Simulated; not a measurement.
**Si2H6: geometry relaxation**

- system: Si2H6, SMILES [SiH3][SiH3]
- method: r2SCAN/def2-SVP, RKS

The geometry comes from this level: PBE0-D4/def2-TZVP. Figures and captions count atoms from 1; the log counts them from 0 in places.

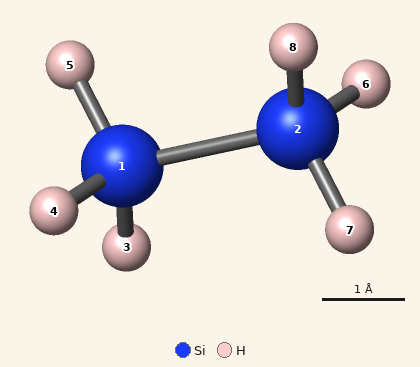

Figure 1. The structure as given in the input (ball-and-stick view, seen at a tilt; atoms are numbered from 1 in the order of the input). Bond lengths as drawn: H–Si 1.49 Å and Si–Si 2.34 Å.

## Input
```yaml
crystal:
  periodic: [false, false, false]
  atoms:
    - {symbol: Si, position_ang: [-0.340500, 0.490200, -1.004900]}
    - {symbol: Si, position_ang: [0.363500, -0.504400, 0.991000]}
    - {symbol: H, position_ang: [0.833900, 0.948200, -1.794900]}
    - {symbol: H, position_ang: [-1.112900, -0.483900, -1.821900]}
    - {symbol: H, position_ang: [-1.208000, 1.664100, -0.717900]}
    - {symbol: H, position_ang: [1.139000, 0.468600, 1.806300]}
    - {symbol: H, position_ang: [1.228100, -1.680500, 0.704000]}
    - {symbol: H, position_ang: [-0.811000, -0.959200, 1.782600]}
basis:
  gaussian: {orbitals: def2-SVP}
hamiltonian: {xc: {name: r2SCAN}}
relax: {}
```

Run on 1 thread of Arm Neoverse V1, 24 GiB of memory available, shared host.

Launched with:
```bash
dft run run.yaml --threads 1 --pin off --max-ram 3480MiB --events-out events.jsonl --progress --plain --runs-dir runs
```

## Log
```
The last accepted step is kept in runs//last_step.txt (removed where the run ends without a failure and the disk answers)
Functional definition: r2SCAN
  name "r2SCAN"
  parameter k0 = 0.174
  parameter k1 = 0.065
  parameter a1 = 4.9479
  exchange = r2scan_x(k0 = k0, k1 = k1, a1 = a1)
  correlation = r2scan_c
740 factors; their error is unknown
mean field evaluation 1: about -15845.5003 eV, gradient 1.0e1 eV
mean field evaluation 2: about -15845.9655 eV, gradient 3.7e0 eV
mean field evaluation 4: about -15846.0212 eV, gradient 8.0e-2 eV
mean field evaluation 8: about -15845.9516 eV, gradient 4.1e-4 eV
mean field -15845.95156649 eV, -582.3279792969 hartree, gradient 4.3e-5 eV, S^2 0.000000; 0 other end points of the search recorded, 0 dependent functions left out
the calculation of the forces begins
reference -15845.95157622 eV, -582.3279796545 hartree; 17, 17 occupied and 49, 49 virtual orbitals, 740 factors
relax step   1: F+E_penalty+E_count = -15845.95156649 eV  Δ(F+E_penalty+E_count) = +0.000e0 eV  max|allowed force component| = 1.100e-1 eV/Å  Δτ_max = 0.0000 Å  (20 SCF iters, accepted)
these checks for a lower state are left out or cut short: starts, cluster_reference, orbital_swaps, neighbouring_geometries, increment
740 factors; their error is unknown
mean field evaluation 16: about -15845.9547 eV, gradient 3.0e-4 eV
mean field -15845.95474819 eV, -582.3280962219 hartree, gradient 8.2e-6 eV, S^2 0.000000; 0 other end points of the search recorded, 0 dependent functions left out
the calculation of the forces begins
reference -15845.95475793 eV, -582.3280965801 hartree; 17, 17 occupied and 49, 49 virtual orbitals, 740 factors
relax step   2: F+E_penalty+E_count = -15845.95474819 eV  Δ(F+E_penalty+E_count) = -3.182e-3 eV  max|allowed force component| = 2.791e-2 eV/Å  Δτ_max = 0.0072 Å  (26 SCF iters, accepted)
these checks for a lower state are left out or cut short: starts, cluster_reference, orbital_swaps, neighbouring_geometries, increment
740 factors; their error is unknown
mean field -15845.95492403 eV, -582.3281026842 hartree, gradient 8.9e-5 eV, S^2 0.000000; 0 other end points of the search recorded, 0 dependent functions left out
the calculation of the forces begins
reference -15845.95493378 eV, -582.3281030425 hartree; 17, 17 occupied and 49, 49 virtual orbitals, 740 factors
relax step   3: F+E_penalty+E_count = -15845.95492403 eV  Δ(F+E_penalty+E_count) = -1.758e-4 eV  max|allowed force component| = 8.570e-4 eV/Å  Δτ_max = 0.0021 Å  (17 SCF iters, accepted)
740 factors; their error is unknown
mean field evaluation 32: about -15845.9549 eV, gradient 8.8e-4 eV
```

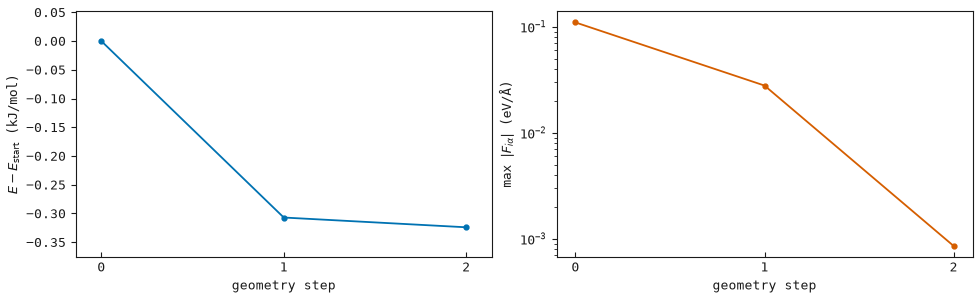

Figure 2. Progress of the relaxation, step by step (the first geometry is step 0 here and step 1 in the log). The largest moves after the best rigid fit, 0.009 Å, are those of H3, H4, H5, H6, H7 and H8. Largest moves by element: H 0.009 Å, Si 0.004 Å. Distances before and after: Si1–Si2 2.338 → 2.346 Å, Si1–H3 1.488 → 1.495 Å. After 2 geometry steps the energy has fallen by 0.32 kJ/mol. The largest force component goes from 0.11 to 0.00086 eV/Å. (Atoms are counted from 1 in the order of the input.)

```
mean field -15845.95492403 eV, -582.3281026842 hartree, gradient 8.9e-5 eV, S^2 0.000000; 1 other end points of the search recorded, 0 dependent functions left out
the calculation of the forces begins
reference -15845.95493378 eV, -582.3281030425 hartree; 17, 17 occupied and 49, 49 virtual orbitals, 740 factors
Total energy: -15845.95493378 eV, -582.3281030425 hartree
Atom 0 at    -0.341610     0.491782    -1.008082 Å, force     0.000393    -0.000431     0.000844 eV/Å
Atom 1 at     0.364631    -0.506005     0.994158 Å, force    -0.000372     0.000406    -0.000857 eV/Å
Atom 2 at     0.838911     0.951708    -1.801799 Å, force     0.000765    -0.000133     0.000114 eV/Å
Atom 3 at    -1.118030    -0.487411    -1.828744 Å, force    -0.000270    -0.000735     0.000253 eV/Å
Atom 4 at    -1.213226     1.671610    -0.719248 Å, force    -0.000120     0.000332     0.000729 eV/Å
Atom 5 at     1.143754     0.472240     1.813388 Å, force     0.000062     0.000802    -0.000140 eV/Å
Atom 6 at     1.233677    -1.687721     0.705295 Å, force     0.000303    -0.000210    -0.000746 eV/Å
Atom 7 at    -0.816007    -0.963103     1.789332 Å, force    -0.000759    -0.000031    -0.000197 eV/Å
Dipole moment:    -0.000002     0.000002     0.000000 e Å
```

## Trajectory as extended XYZ (Å, eV, eV/Å), 3 frames, from step=1 to step=3
```
8
Properties=species:S:1:pos:R:3:forces:R:3 step=1 energy=-15845.95157
Si   -0.3405    0.4902   -1.0049    0.0169  -0.0228   0.0458
Si    0.3635   -0.5044    0.9910   -0.0159   0.0218  -0.0470
H     0.8339    0.9482   -1.7949    0.1092   0.0414  -0.0712
H    -1.1129   -0.4839   -1.8219   -0.0713  -0.0913  -0.0739
H    -1.2080    1.6641   -0.7179   -0.0799   0.1082   0.0284
H     1.1390    0.4686    1.8063    0.0716   0.0918   0.0744
H     1.2281   -1.6805    0.7040    0.0793  -0.1075  -0.0284
H    -0.8110   -0.9592    1.7826   -0.1100  -0.0414   0.0719
8
Properties=species:S:1:pos:R:3:forces:R:3 step=2 energy=-15845.95475
Si   -0.3415    0.4917   -1.0079    0.0098  -0.0137   0.0276
Si    0.3646   -0.5059    0.9940   -0.0096   0.0135  -0.0279
H     0.8381    0.9509   -1.8001    0.0246   0.0102  -0.0180
H    -1.1168   -0.4869   -1.8271   -0.0170  -0.0203  -0.0185
H    -1.2121    1.6699   -0.7186   -0.0189   0.0258   0.0051
H     1.1427    0.4717    1.8116    0.0170   0.0205   0.0187
H     1.2324   -1.6862    0.7046    0.0188  -0.0255  -0.0050
H    -0.8152   -0.9621    1.7877   -0.0248  -0.0104   0.0180
8
Properties=species:S:1:pos:R:3:forces:R:3 step=3 energy=-15845.95492
Si   -0.3416    0.4918   -1.0081    0.0004  -0.0004   0.0008
Si    0.3646   -0.5060    0.9942   -0.0004   0.0004  -0.0009
H     0.8389    0.9517   -1.8018    0.0008  -0.0001   0.0001
H    -1.1180   -0.4874   -1.8287   -0.0003  -0.0007   0.0003
H    -1.2132    1.6716   -0.7192   -0.0001   0.0003   0.0007
H     1.1438    0.4722    1.8134    0.0001   0.0008  -0.0001
H     1.2337   -1.6877    0.7053    0.0003  -0.0002  -0.0007
H    -0.8160   -0.9631    1.7893   -0.0008   0.0000  -0.0002
```

## Summary

- outcome: converged
- total energy: −582.328103 hartree
- basis functions: 66
- largest force: 0.001 eV/Å
- SCF solution under orbital rotations: stable
- dipole moment: 0.00 D
- wall time: 11 s
- peak memory: 0.12 GiB
